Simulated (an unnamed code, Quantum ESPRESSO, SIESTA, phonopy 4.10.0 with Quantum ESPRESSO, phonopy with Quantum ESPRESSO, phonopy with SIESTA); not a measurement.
## NaBe3 (Fm-3m): what a setting does to phonons from forces

Aim: how the phonons of NaBe3 (Fm-3m) from displaced cells move with one setting.

Program: Quantum ESPRESSO 7.5. Level of theory: DFT PBEsol, plane waves, GBRV ultrasoft pseudopotentials (first level). Results are calculated unless marked as measured.

The structure was built from a prototype and need not be the compound's stable phase.

## 1. The structure

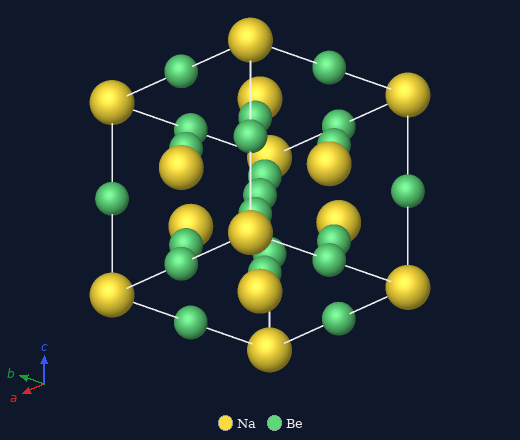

The starting structure, seen from a free direction (sodium yellow, beryllium green). This picture shows the conventional cell, with its axes. Some periodic images of atoms are drawn too.

Coordinates:

```cif
data_structure
_symmetry_space_group_name_H-M 'P 1'
_symmetry_Int_Tables_number 1
_cell_length_a 4.3589
_cell_length_b 4.3589
_cell_length_c 4.3589
_cell_angle_alpha 60.000
_cell_angle_beta 60.000
_cell_angle_gamma 60.000
_cell_volume 58.56
loop_
_atom_site_label
_atom_site_type_symbol
_atom_site_fract_x
_atom_site_fract_y
_atom_site_fract_z
_atom_site_occupancy
Na1 Na 0.00000 0.00000 0.00000 1
Be2 Be 0.50000 0.50000 0.50000 1
Be3 Be 0.75000 0.75000 0.75000 1
Be4 Be 0.25000 0.25000 0.25000 1
```

## 2. A first look

A cheap run with smearing and empty bands tells whether the crystal has a gap, which sets the smearing width and the k meshes later on.

This step: DFT PBEsol, scalar-relativistic, plane waves, PAW; PAW set soft_1 (unnamed code).

The input, input.yaml:

```yaml
crystal:
  lattice:
    - [-3.08217309, 0.0, 3.08217309]
    - [0.0, 3.08217309, 3.08217309]
    - [-3.08217309, 3.08217309, 0.0]
  atoms:
    - { symbol: Na, position: [0.0, 0.0, 0.0] }
    - { symbol: Be, position: [0.5, 0.5, 0.5] }
    - { symbol: Be, position: [0.75, 0.75, 0.75] }
    - { symbol: Be, position: [0.25, 0.25, 0.25] }
kpoints:
  mp_grid: { grid: [6, 6, 6] }
hamiltonian:
  xc: pbesol
  pseudopotentials: { kind: paw, paw: { folder: soft_1 }, xc_functional: pbe }
scf:
  occupations: { method: gaussian, width: 0.1 }
output:
  forces: true
  stress: true
  eigenvalues: true
```

Run with:

```console
> dft run input.yaml --threads 2 --pin off --max-ram 5120MiB --backend cpu --events-out ev --progress --plain --runs-dir out
```

Numbers of over 12 decimals in the logs are rounded to 6 here.

The program printed:

```text
Engine: dft, aarch64-unknown-linux-gnu
Pseudopotentials: kind: paw
Pseudopotential: Na, paw, valence charge 9, recommended cutoff 420 eV (normal), soft_1/Na.paw
Pseudopotential: Be, paw, valence charge 2, recommended cutoff 420 eV (normal), soft_1/Be.paw
Functional definition: PBEsol
  exchange = pbesol_x
  correlation = pbesol_c
Crystal: 4 atoms, lattice volume = 58.560 Å³
Basis set: ecut = 420 eV, 1139 PW (Γ), exchange–correlation on 60×60×60 points (8 copies of the dense FFT grid, shifted against one another)
Bands: 12, of which v1, the nominal top of the filled ones, is band 8 counted from 1 (7 counted from 0)
Symmetry: 48 space group operations
Space group: Fm-3m (ITA 225), of the structure as read, at distance tolerance 3.9e-5 Å
k-points: 16 of 216
Non-local potential: Na, projectors of the file, l = 0: 3, l = 1: 2, l = 2: 1
Non-local potential: Be, projectors of the file, l = 0: 2, l = 1: 2, l = 2: 1
[...]
E_smearing   = -0.007608  (= −TS)
  E_closure    = -0.000000  (closes the sum)
  Σ components = -1743.465156   (vs F -1743.465156, Δ=0.00e0)
--- Forces (eV/Å), atoms counted from 1 ---
  atom   1  Na     0.00000000    -0.00000000     0.00000000
  atom   2  Be    -0.00000000    -0.00000000     0.00000000
  atom   3  Be     0.00000000    -0.00000000    -0.00000000
  atom   4  Be     0.00000000    -0.00000000     0.00000000
  max |Σ_I F_I| component: 1.39e-17 eV/Å
--- Stress (GPa, compression-positive) ---
       -9.762391      -0.000000      -0.000000
        0.000000      -9.762391       0.000000
        0.000000      -0.000000      -9.762391
  P = ⅓ Tr σ = -9.7624 GPa (-97.624 kbar)
--- Band table (eV; the first three rows and the last of 16) ---
  k-point 0: bands = [... 4 lower, -3.2287, 5.2921, 5.2921, 5.2921, 6.3810, 6.3810, 6.3810, 7.8201]
  k-point 1: bands = [... 4 lower, -2.9425, 3.3982, 4.8938, 4.8938, 6.7040, 6.7040, 6.9157, 8.5885]
  k-point 2: bands = [... 4 lower, -2.0975, 1.1691, 4.5152, 4.5152, 6.4027, 6.4027, 6.8812, 8.6687]
  k-point 15: bands = [... 4 lower, 0.3638, 0.3828, 1.3575, 1.8932, 5.6354, 7.8595, 8.4845, 10.6709]
[key lines of the parts left out:]
SCF converged after 6 iterations
Free energy (F): -1743.465156 eV
Fermi energy:    3.902651 eV
```

It took 0.58 s on 2 threads of Arm Neoverse V1, shared host; peak memory 0.27 GiB; 1 s of CPU time.

Numbers from this step:

```yaml
pressure: -9.762 GPa
volume_per_atom: 14.64 Å³
gap_on_the_k_mesh: 0 eV
```

No gap opens on this mesh, so smearing is kept; the start stands at -9.8 GPa.

## 3. The level's own cell, Quantum ESPRESSO PBEsol

A level has its own equilibrium cell, which is sought here; levels that aren't relaxed below take the first one's cell. Plane waves with GBRV ultrasoft potentials: the basis doesn't move with the atoms and converges with the cutoff.

This step: DFT PBEsol, plane waves, GBRV ultrasoft pseudopotentials (Quantum ESPRESSO 7.5).

The input, relax.py:

```python
import os
import numpy as np
from ase.io import read, write
from ase.calculators.espresso import Espresso, EspressoProfile
from ase.constraints import FixSymmetry
from ase.optimize import BFGS
from ase.filters import FrechetCellFilter

def calculator(label):
    return Espresso(profile=EspressoProfile(command='mpirun -n 2 pw.x -nk 2', pseudo_dir=os.path.abspath('pseudo')), directory=label,
                    pseudopotentials={'Na': 'Na.upf', 'Be': 'Be.upf'}, kpts=(12, 12, 12),
                    input_data=dict(ecutwfc=61.0, ecutrho=366.0, occupations='smearing', smearing='fd', degauss=0.00735, conv_thr=1e-10,
                                    mixing_beta=0.7, electron_maxstep=200, tprnfor=True, tstress=True))

atoms = read('POSCAR')
atoms.set_constraint(FixSymmetry(atoms, symprec=1e-3))
atoms.calc = calculator('relax')
opt = BFGS(FrechetCellFilter(atoms), trajectory='relax.traj')
if not opt.run(fmax=0.002, steps=80):
    raise RuntimeError('relaxation not converged')
print('cell', atoms.cell.cellpar().round(4), 'volume per atom', round(atoms.get_volume() / len(atoms), 4))
```

The input, POSCAR:

```
Na Be
 1.0000000000000000
    -3.0821730899999999    0.0000000000000000    3.0821730899999999
     0.0000000000000000    3.0821730899999999    3.0821730899999999
    -3.0821730899999999    3.0821730899999999    0.0000000000000000
 Na  Be 
   1   3
Direct
 -0.0000000000000000  0.0000000000000000 -0.0000000000000000
  0.5000000000000000  0.5000000000000000  0.5000000000000000
  0.7500000000000000  0.7500000000000000  0.7500000000000000
  0.2500000000000000  0.2500000000000000  0.2500000000000000
```

Run with:

```console
> python relax.py
```

The program printed:

```text
[clock times left out]
Step          Energy          fmax
BFGS:    0    -2438.283880        0.878356
BFGS:    1    -2438.316342        0.847332
BFGS:    2    -2438.657862        0.263422
BFGS:    3    -2438.686237        0.058472
BFGS:    4    -2438.687640        0.002798
BFGS:    5    -2438.687641        0.000022
cell [ 4.0569  4.0569  4.0569 60.     60.     60.    ] volume per atom 11.8036
```

The steps of the relaxation:

| step | energy less that of the first step (eV) | volume (Å³) |
| --- | --- | --- |
| 1 | 0.0000 | 58.56 |
| 2 | -0.0325 | 58.01 |
| 3 | -0.3740 | 49.93 |
| 4 | -0.4024 | 46.66 |
| 5 | -0.4038 | 47.24 |
| 6 | -0.4038 | 47.21 |

| conventional cell, symmetrised | before | after | change |
| --- | --- | --- | --- |
| a (Å) | 6.164 | 5.737 | -6.9 % |
| b (Å) | 6.164 | 5.737 | -6.9 % |
| c (Å) | 6.164 | 5.737 | -6.9 % |
| volume (Å³/atom) | 14.64 | 11.80 | -19.4 % |

Final coordinates:

```
CELL_PARAMETERS angstrom
-2.86868 0.00000 2.86868
0.00000 2.86868 2.86868
-2.86868 2.86868 0.00000
ATOMIC_POSITIONS crystal
Na 0.00000 0.00000 0.00000
Be 0.50000 0.50000 0.50000
Be 0.75000 0.75000 0.75000
Be 0.25000 0.25000 0.25000
```

Numbers from this step:

```yaml
volume_per_atom: 11.80 Å³
```

The cutoff is raised for this step, since the stress converges more slowly than the forces and a low one would shrink the cell.

## 4. Forces on displaced atoms, Quantum ESPRESSO PBEsol (own cell)

At the zone centre all cells move alike, so single atoms of the unit cell are moved, by 0.02 Å along the few directions that symmetry leaves unlike. A plane-wave run of another program serves as the yardstick of the series.

The input, forces.py:

```python
import os
import numpy as np
from ase.io import read, write
from ase.calculators.espresso import Espresso, EspressoProfile
from glob import glob

def calculator(label):
    return Espresso(profile=EspressoProfile(command='mpirun -n 2 pw.x -nk 2', pseudo_dir=os.path.abspath('pseudo')), directory=label,
                    pseudopotentials={'Na': 'Na.upf', 'Be': 'Be.upf'}, kpts=(12, 12, 12),
                    input_data=dict(ecutwfc=45.0, ecutrho=270.0, occupations='smearing', smearing='fd', degauss=0.00735, conv_thr=1e-10,
                                    mixing_beta=0.7, electron_maxstep=200, tprnfor=True, tstress=False))

forces = []
for name in sorted(glob('POSCAR-*')):
    atoms = read(name, format='vasp')
    atoms.calc = calculator(name.replace('POSCAR', 'disp'))
    forces.append(atoms.get_forces())
    print(name, 'energy', round(atoms.get_potential_energy(), 6), 'eV  largest force', round(float(abs(forces[-1]).max()), 5), 'eV/A', flush=True)
np.save('forces.npy', np.array(forces))
```

The input, POSCAR:

```
Na Be
 1.0000000000000000
    -2.8686786000000004    0.0000000000000000    2.8686786000000004
     0.0000000000000000    2.8686786000000004    2.8686786000000000
    -2.8686786000000004    2.8686786000000004    0.0000000000000000
 Na  Be 
   1   3
Direct
 -0.0000000000000000  0.0000000000000000 -0.0000000000000000
  0.4999999999999999  0.4999999999999999  0.5000000000000001
  0.7500000000000000  0.7500000000000000  0.7500000000000000
  0.2500000000000000  0.2500000000000000  0.2500000000000001
```

The input, displace.py:

```python
import phonopy
from phonopy.interface.calculator import read_crystal_structure, write_supercells_with_displacements

cell, info = read_crystal_structure('POSCAR', interface_mode='vasp')
ph = phonopy.Phonopy(cell, supercell_matrix=[1, 1, 1], primitive_matrix='P')
ph.generate_displacements(distance=0.02)
write_supercells_with_displacements('vasp', ph.supercell, ph.supercells_with_displacements)
ph.save('phonopy_disp.yaml')
print(len(ph.supercells_with_displacements), 'displaced supercells of', len(ph.supercell), 'atoms')
```

Run with:

```console
> python displace.py
> python forces.py
```

The program printed:

```text
POSCAR-001 energy -2438.683977 eV  largest force 0.10458 eV/A
POSCAR-002 energy -2438.68478 eV  largest force 0.04781 eV/A
POSCAR-003 energy -2438.684938 eV  largest force 0.04224 eV/A
```

The largest force components lie between 0.042 and 0.10 eV/Å. The forces are taken at 45 Ry, well under the cutoff of the relaxation, so they carry a larger basis error.

## 5. Force constants by phonopy, Quantum ESPRESSO PBEsol (own cell)

Forces over shifts give the constants, symmetry fills in the rest, and the drift of the forces is removed so that the acoustic modes vanish at Γ.

The input, phonons.py:

```python
import numpy as np
import phonopy

ph = phonopy.load('phonopy_disp.yaml', produce_fc=False, is_nac=False)
f = np.load('forces.npy')
ph.forces = f - f.mean(axis=1, keepdims=True)
ph.produce_force_constants()
ph.symmetrize_force_constants()
ph.run_qpoints([[0, 0, 0]])
print('THz', np.round(ph.qpoints.frequencies[0], 3))
ph.set_irreps([0, 0, 0], degeneracy_tolerance=0.05)
ph.show_irreps()
```

Run with:

```console
> python phonons.py
```

The program printed:

```text
THz [ 0.     0.     0.     5.727  5.727  5.727 10.425 10.425 10.425 13.01
 13.01  13.01 ]

-------------------------------
  Irreducible representations
-------------------------------
q-point: [0. 0. 0.]
Point group: m-3m
Point group at q-point: m-3m

Original rotation matrices:

     1         2         3         4         5         6
 --------  --------  --------  --------  --------  --------
  1  0  0  -1  0  0   1  1  1  -1 -1 -1   0  1  0   0 -1  0
  0  1  0   0 -1  0   0  0 -1   0  0  1   1  0  0  -1  0  0
  0  0  1   0  0 -1  -1  0  0   1  0  0  -1 -1 -1   1  1  1

     7         8         9        10        11        12
 --------  --------  --------  --------  --------  --------
  0  0 -1   0  0  1   0  0  1   0  0 -1  -1  0  0   1  0  0
  1  1  1  -1 -1 -1  -1 -1 -1   1  1  1   0 -1  0   0  1  0
  0 -1  0   0  1  0   1  0  0  -1  0  0   1  1  1  -1 -1 -1

    13        14        15        16        17        18
 --------  --------  --------  --------  --------  --------
 -1 -1 -1   1  1  1   0 -1  0   0  1  0   0  0  1   0  0 -1
  0  0  1   0  0 -1  -1  0  0   1  0  0   0  1  0   0 -1  0
  0  1  0   0 -1  0   0  0 -1   0  0  1  -1 -1 -1   1  1  1

    19        20        21        22        23        24
 --------  --------  --------  --------  --------  --------
 -1  0  0   1  0  0  -1 -1 -1   1  1  1   0 -1  0   0  1  0
  0  0 -1   0  0  1   1  0  0  -1  0  0   1  1  1  -1 -1 -1
  0 -1  0   0  1  0   0  0  1   0  0 -1  -1  0  0   1  0  0

    25        26        27        28        29        30
 --------  --------  --------  --------  --------  --------
  1  0  0  -1  0  0   1  1  1  -1 -1 -1   0  1  0   0 -1  0
 -1 -1 -1   1  1  1   0 -1  0   0  1  0   0  0  1   0  0 -1
  0  1  0   0 -1  0   0  0 -1   0  0  1   1  0  0  -1  0  0

    31        32        33        34        35        36
 --------  --------  --------  --------  --------  --------
  0  0 -1   0  0  1  -1 -1 -1   1  1  1   0 -1  0   0  1  0
[...]
37        38        39        40        41        42
 --------  --------  --------  --------  --------  --------
[...]
43        44        45        46        47        48
 --------  --------  --------  --------  --------  --------
[...]
Transformation matrix:

-0.500  0.000 -0.500
 0.000  0.500  0.500
 0.500  0.500  0.000

Rotation matrices after transformation matrix:

     E         i        C4        S4       C4^2       sgh
 --------  --------  --------  --------  --------  --------
[...]
C4        S4       C4^2       sgh       C2        sgd
 --------  --------  --------  --------  --------  --------
[...]
C4^2       sgh       C2        sgd       C3        S6
 --------  --------  --------  --------  --------  --------
[...]
C2        sgd       C3        S6        C4        S4
 --------  --------  --------  --------  --------  --------
[...]
C3        S6        C2        sgd       C3        S6
 --------  --------  --------  --------  --------  --------
[...]
C4        S4        C3        S6        C4        S4
 --------  --------  --------  --------  --------  --------
[...]
0  1  0   0 -1  0   0  0  1   0  0 -1   0  0  1   0  0 -1
  1  0  0  -1  0  0   1  0  0  -1  0  0   0 -1  0   0  1  0

    C3        S6        C2        sgd       C3        S6
 --------  --------  --------  --------  --------  --------
  0 -1  0   0  1  0  -1  0  0   1  0  0   0 -1  0   0  1  0
  0  0  1   0  0 -1   0  0  1   0  0 -1   0  0 -1   0  0  1
 -1  0  0   1  0  0   0  1  0   0 -1  0   1  0  0  -1  0  0

    C2        sgd       C3        S6        C4        S4
 --------  --------  --------  --------  --------  --------
 -1  0  0   1  0  0   0  1  0   0 -1  0   1  0  0  -1  0  0
  0  0 -1   0  0  1   0  0 -1   0  0  1   0  0 -1   0  0  1
  0 -1  0   0  1  0  -1  0  0   1  0  0   0  1  0   0 -1  0

Character table:

  1 (  -0.000): T1u
    ( 3,   0.0) ( 3, 180.0) ( 1,   0.0) ( 1, 180.0) ( 1, 180.0) ( 1,   0.0)
    ( 1,   0.0) ( 1, 180.0) ( 1, 180.0) ( 1,   0.0) ( 1, 180.0) ( 1,   0.0)
    ( 1, 180.0) ( 1,   0.0) ( 1, 180.0) ( 1,   0.0) ( 0,   0.0) ( 0,   0.0)
    ( 1, 180.0) ( 1,   0.0) ( 0,   0.0) ( 0,   0.0) ( 1,   0.0) ( 1, 180.0)
    ( 0,   0.0) ( 0,   0.0) ( 1, 180.0) ( 1,   0.0) ( 0,   0.0) ( 0,   0.0)
    ( 1,   0.0) ( 1, 180.0) ( 0,   0.0) ( 0,   0.0) ( 1,   0.0) ( 1, 180.0)
    ( 0,   0.0) ( 0,   0.0) ( 1, 180.0) ( 1,   0.0) ( 0,   0.0) ( 0,   0.0)
    ( 1, 180.0) ( 1,   0.0) ( 0,   0.0) ( 0,   0.0) ( 1,   0.0) ( 1, 180.0)

  4 (   5.727): T2g
    ( 3,   0.0) ( 3,   0.0) ( 1, 180.0) ( 1, 180.0) ( 1, 180.0) ( 1, 180.0)
    ( 1, 180.0) ( 1, 180.0) ( 1, 180.0) ( 1, 180.0) ( 1,   0.0) ( 1,   0.0)
    ( 1, 180.0) ( 1, 180.0) ( 1,   0.0) ( 1,   0.0) ( 0,   0.0) ( 0,   0.0)
    ( 1,   0.0) ( 1,   0.0) ( 0,   0.0) ( 0,   0.0) ( 1, 180.0) ( 1, 180.0)
    ( 0,   0.0) ( 0,   0.0) ( 1,   0.0) ( 1,   0.0) ( 0,   0.0) ( 0,   0.0)
    ( 1, 180.0) ( 1, 180.0) ( 0,   0.0) ( 0,   0.0) ( 1, 180.0) ( 1, 180.0)
    ( 0,   0.0) ( 0,   0.0) ( 1,   0.0) ( 1,   0.0) ( 0,   0.0) ( 0,   0.0)
    ( 1,   0.0) ( 1,   0.0) ( 0,   0.0) ( 0,   0.0) ( 1, 180.0) ( 1, 180.0)

  7 (  10.425): T1u
[...]
10 (  13.010): T1u
    ( 3,   0.0) ( 3, 180.0) ( 1,   0.0) ( 1, 180.0) ( 1, 180.0) ( 1,   0.0)
    ( 1,   0.0) ( 1, 180.0) ( 1, 180.0) ( 1,   0.0) ( 1, 180.0) ( 1,   0.0)
    ( 1, 180.0) ( 1,   0.0) ( 1, 180.0) ( 1,   0.0) ( 0,   0.0) ( 0,   0.0)
    ( 1, 180.0) ( 1,   0.0) ( 0,   0.0) ( 0,   0.0) ( 1,   0.0) ( 1, 180.0)
    ( 0,   0.0) ( 0,   0.0) ( 1, 180.0) ( 1,   0.0) ( 0,   0.0) ( 0,   0.0)
    ( 1,   0.0) ( 1, 180.0) ( 0,   0.0) ( 0,   0.0) ( 1,   0.0) ( 1, 180.0)
    ( 0,   0.0) ( 0,   0.0) ( 1, 180.0) ( 1,   0.0) ( 0,   0.0) ( 0,   0.0)
    ( 1, 180.0) ( 1,   0.0) ( 0,   0.0) ( 0,   0.0) ( 1,   0.0) ( 1, 180.0)
```

Worked out from the results:

| Quantity | Value |
| --- | --- |
| highest optical zone-centre mode (no LO-TO term) | 434.0 cm⁻¹ |
| lowest optical zone-centre mode | 191.0 cm⁻¹ |

No LO-TO term; unit eigenvectors of the mass-weighted matrix. Modes at Γ, with each element's share of the kinetic energy:

| mode | frequency (cm⁻¹) | symmetry | Na % | Be % |
| --- | --- | --- | --- | --- |
| 1 | 0.0 | T1u | 46 | 54 |
| 2 | 0.0 | T1u | 46 | 54 |
| 3 | 0.0 | T1u | 46 | 54 |
| 4 | 191.0 | T2g | 0 | 100 |
| 5 | 191.0 | T2g | 0 | 100 |
| 6 | 191.0 | T2g | 0 | 100 |
| 7 | 347.8 | T1u | 21 | 79 |
| 8 | 347.8 | T1u | 21 | 79 |
| 9 | 347.8 | T1u | 21 | 79 |
| 10 | 434.0 | T1u | 33 | 67 |
| 11 | 434.0 | T1u | 33 | 67 |
| 12 | 434.0 | T1u | 33 | 67 |

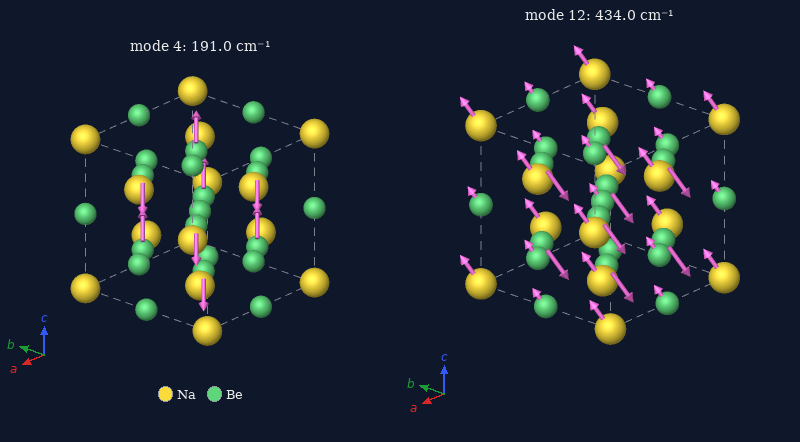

Displacement patterns of modes 4 and 12 at Γ; arrows are exaggerated. Some periodic images of atoms are drawn too.

The lowest optical mode at Γ lies at 191 cm⁻¹.

## 6. Forces on displaced atoms, shift 0.02 Å

A small shift can drown in the noise of the forces and a large one picks up anharmonic terms, so the shift is scanned. Strictly confined atomic orbitals (DZP) keep the basis small; forces then carry an error of the basis and a ripple from the real-space grid.

This step: DFT PBEsol, numerical atomic orbitals (DZP), PseudoDojo norm-conserving pseudopotentials converted to PSML (SIESTA 5.4.2).

The input, forces.py:

```python
import os
import numpy as np
from ase.io import read, write
from ase.units import Rydberg
from ase.calculators.siesta import Siesta
from ase.calculators.siesta.parameters import Species
from glob import glob

def calculator(label):
    return Siesta(label='siesta', directory=label, command='mpirun -n 2 siesta < PREFIX.fdf > PREFIX.out', xc='PBEsol', basis_set='DZP',
                  energy_shift=0.02 * Rydberg, mesh_cutoff=800 * Rydberg, spin='non-polarized', pseudo_path=os.path.abspath('pseudo'), symlink_pseudos=True,
                  species=[Species(symbol=e, basis_set='DZP', pseudopotential=e + '.psml') for e in ['Na', 'Be']],
                  fdf_arguments={'kgrid.MonkhorstPack': ['12 0 0 0.0', '0 12 0 0.0', '0 0 12 0.0'], 'SCF.DM.Tolerance': 1e-6, 'MaxSCFIterations': 200, 'SCF.MustConverge': True,
                                 'ElectronicTemperature': '0.1 eV', 'SCF.Mixer.Weight': 0.2, 'SCF.Mixer.History': 8, 'Diag.ParallelOverK': True, 'PAO.Polarization.NonPerturbative': True,
                                 'Grid.CellSampling': ['0.5 0.5 0.0', '0.5 0.0 0.5', '0.0 0.5 0.5']})

forces = []
for name in sorted(glob('POSCAR-*')):
    atoms = read(name, format='vasp')
    atoms.calc = calculator(name.replace('POSCAR', 'disp'))
    forces.append(atoms.get_forces())
    print(name, 'energy', round(atoms.get_potential_energy(), 6), 'eV  largest force', round(float(abs(forces[-1]).max()), 5), 'eV/A', flush=True)
np.save('forces.npy', np.array(forces))
```

POSCAR is that of step 4.

displace.py is that of step 4.

Run with:

```console
> python displace.py
> python forces.py
```

The program printed:

```text
POSCAR-001 energy -2368.384936 eV  largest force 0.11816 eV/A
POSCAR-002 energy -2368.385831 eV  largest force 0.05537 eV/A
POSCAR-003 energy -2368.386107 eV  largest force 0.0458 eV/A
```

The largest force components lie between 0.046 and 0.12 eV/Å.

(Continued in part 2 of 3.)

[Host names and launcher messages were left out of these logs when they were recorded.]

[Logs are printed without paths, hosts, clocks, repeated set-up lines and the standing remarks that a program may print on its own settings, such as how far it seeks lower states.]

[Hosts, paths, dates, database ids (printed as entryN), source tags and the programs' standing remarks are cut or masked in the printed files.]
